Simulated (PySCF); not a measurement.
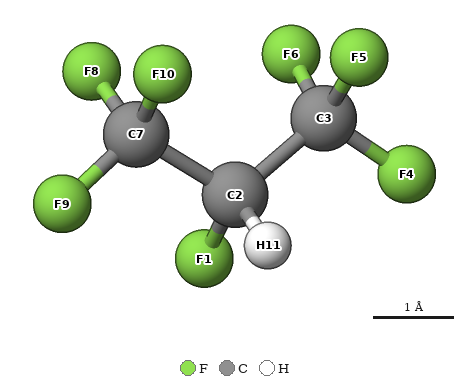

The structure as given in the input (ball-and-stick view, seen at a tilt; atoms are numbered from 1 in the order of the input). Bond lengths as drawn: C–C 1.54 Å, C–F 1.33 to 1.36 Å and C–H 1.10 Å.

Run report: C3HF7, NMR shielding calculation

- system: C3HF7 (1,1,1,2,3,3,3-heptafluoropropane), SMILES FC(C(F)(F)F)C(F)(F)F
- method: GIAO PBE0/pcSseg-1 NMR shielding, non-relativistic, gas phase (PySCF 2.14.0)

The geometry comes from this level: GFN2-xTB. Figures and captions count atoms from 1; the log counts them from 0 in places.

### Input
```
{"job": {"kind": "nmr", "xc": "PBE0", "basis": "pcSseg-1"}, "charge": 0, "multiplicity": 1}
F      0.082437     0.066260    -1.794752
C      0.050239    -0.374370    -0.510804
C      1.263275     0.206240     0.248403
F      2.396102    -0.171735    -0.340854
F      1.295006    -0.253702     1.500420
F      1.254743     1.531117     0.300021
C     -1.296803     0.035826     0.123434
F     -1.467533     1.350166     0.164275
F     -2.307276    -0.485682    -0.569642
F     -1.389617    -0.429679     1.370229
H      0.124852    -1.471771    -0.516693
```

The first line tells a small driver script what to run in PySCF; the rest is the geometry in Å.

Launch command:
```bash
OMP_NUM_THREADS=1 python <driver script> task.json out
```

### Output
```
coarse grid: 11480 points
cycle   1  E = -812.6045581788  dE =  1.842e+00  |g| = 1.301e+00  |ddm| = 2.882e+00
cycle   2  E = -812.2347623518  dE =  3.698e-01  |g| = 2.075e+00  |ddm| = 1.625e+00
cycle   3  E = -812.8820570705  dE = -6.473e-01  |g| = 8.108e-02  |ddm| = 1.042e+00
cycle   4  E = -812.8825897974  dE = -5.327e-04  |g| = 6.037e-02  |ddm| = 7.243e-02
cycle   5  E = -812.8831504276  dE = -5.606e-04  |g| = 1.162e-02  |ddm| = 3.575e-02
cycle   6  E = -812.8831675695  dE = -1.714e-05  |g| = 2.686e-03  |ddm| = 7.281e-03
cycle   7  E = -812.8831688055  dE = -1.236e-06  |g| = 5.916e-04  |ddm| = 2.166e-03
final grid: 120224 points
cycle   8  E = -812.9829984068  dE = -5.732e-05  |g| = 6.991e-03  |ddm| = 2.255e-02
cycle   9  E = -812.9829898771  dE =  8.530e-06  |g| = 1.046e-02  |ddm| = 9.777e-03
cycle  10  E = -812.9830074250  dE = -1.755e-05  |g| = 5.635e-04  |ddm| = 5.254e-03
cycle  11  E = -812.9830074770  dE = -5.196e-08  |g| = 2.212e-04  |ddm| = 5.564e-04
cycle  12  E = -812.9830074836  dE = -6.600e-09  |g| = 8.612e-05  |ddm| = 1.717e-04
cycle  13  E = -812.9830074846  dE = -1.025e-09  |g| = 1.340e-05  |ddm| = 5.477e-05
cycle  14  E = -812.9830074846  dE = -2.092e-11  |g| = 4.572e-06  |ddm| = 9.244e-06
```

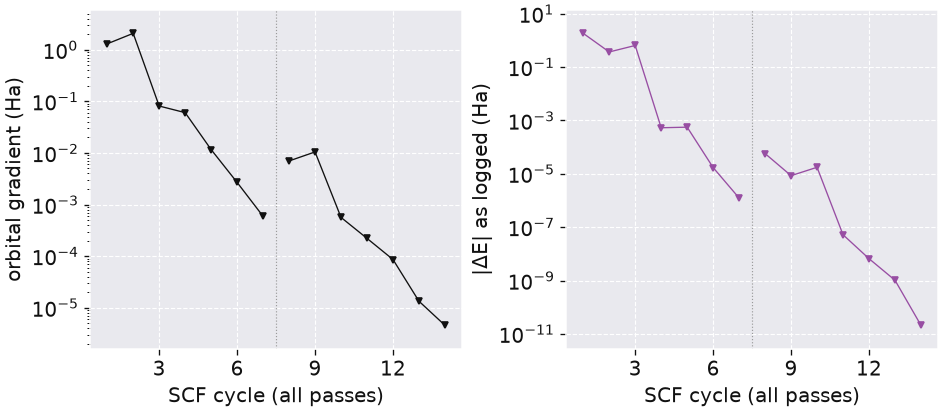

Convergence of the self-consistent field: orbital gradient and size of the energy change against the SCF cycle. The dotted line marks the change from a coarse to the final integration grid. The first 7 cycles use a coarse grid, the final grid takes over at cycle 8, and the field converges after 14 cycles in all.

```
converged SCF energy = -812.9830074846

GIAO shielding tensors (ppm)
atom      isotropic    diamagn.    paramagn.     s11        s22        s33       span
  0 F      415.712     469.841     -54.129    391.762    414.343    441.031     49.269
  1 C       96.531     244.878    -148.347     82.328     85.552    121.714     39.385
  2 C       57.939     240.418    -182.479     49.805     58.857     65.156     15.350
  3 F      257.442     470.177    -212.735    177.485    250.483    344.357    166.872
  4 F      257.344     473.217    -215.873    181.008    259.612    331.413    150.405
  5 F      267.195     472.456    -205.262    193.735    271.552    336.297    142.561
  6 C       57.938     240.408    -182.470     49.796     58.884     65.135     15.339
  7 F      267.131     472.465    -205.334    193.643    271.417    336.334    142.690
  8 F      257.466     470.177    -212.711    177.582    250.430    344.384    166.801
  9 F      257.411     473.208    -215.797    181.125    259.687    331.421    150.296
 10 H       26.688      28.136      -1.449     25.035     26.117     28.911      3.876
```

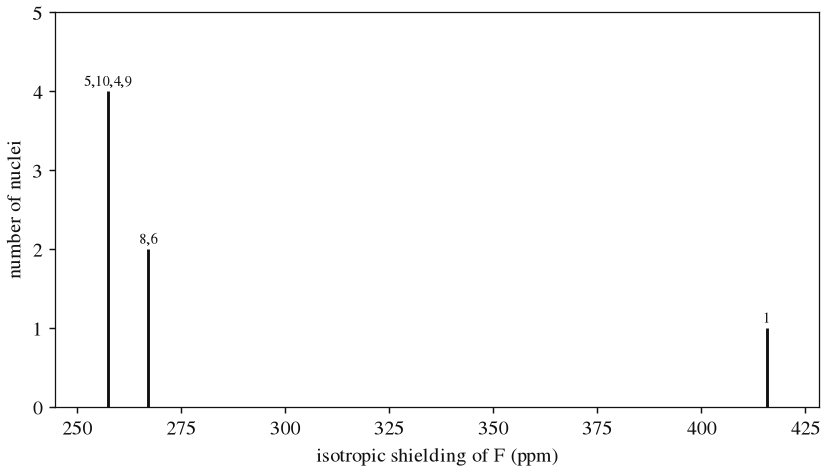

Isotropic shieldings of the fluorine nuclei in this fixed geometry, labelled by atom number; shielding grows to the right, so chemical shift grows to the left. The least shielded is F5 (257.3 ppm), the most shielded F1 (415.7 ppm).

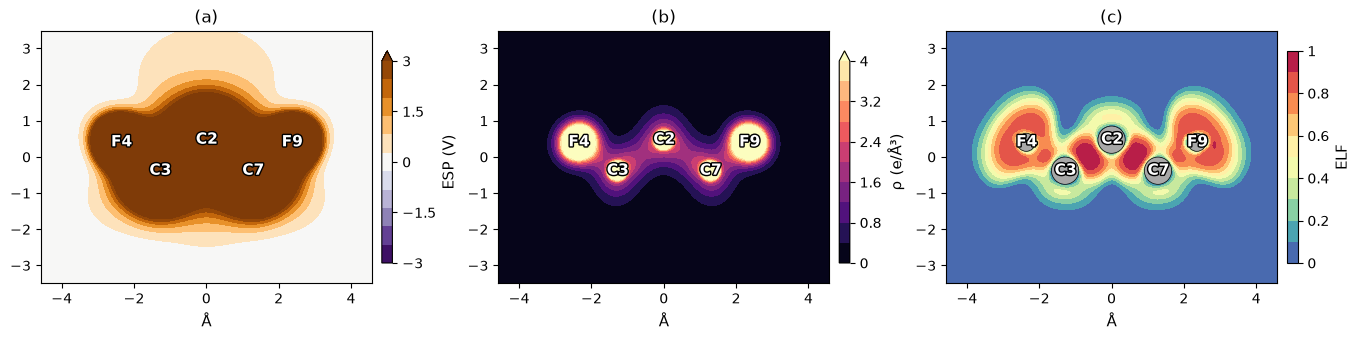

(a) molecular electrostatic potential; (b) electron density; (c) electron localisation function on the plane of atoms C3, C2 and C7. Grey discs, where drawn, cover atomic cores. The section cuts through C and F sites. C–F (1.33 Å): ρ at the midpoint is about 2.4 e/Å³; the ELF peaks at about 0.85 between the atoms (a polar covalent bond). C–C (1.54 Å): ρ is about 1.8 e/Å³ halfway; the ELF peaks at about 1 between the atoms, which marks a covalent bond. The potential has no marked negative region in this plane.

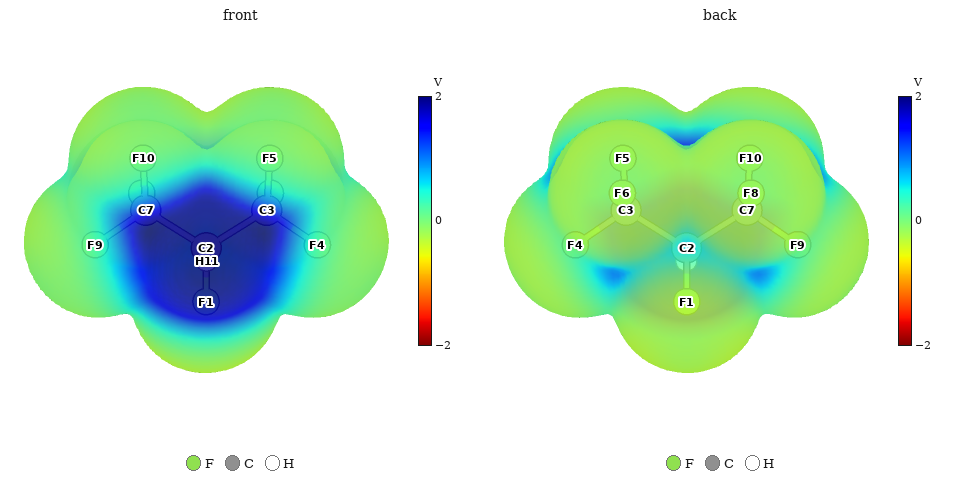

The electrostatic potential painted on the density surface at 0.002 e/bohr³, seen at a tilt and from behind; the colour scale runs from red (negative) to blue (positive).

### Results in brief

- outcome: converged
- total energy: −812.983007 hartree
- HOMO: −10.97 eV
- LUMO: 0.80 eV
- dipole moment: 1.46 D
- isotropic shielding, F: 257.3 to 415.7 ppm
- isotropic shielding, C: 57.9 to 96.5 ppm
- isotropic shielding, H: 26.7 ppm
- hardware: 1 CPU thread, shared host
- wall time: 26 s
- peak memory: 0.75 GiB

Hardware: one thread of Arm Neoverse V1. The machine was shared with other jobs.
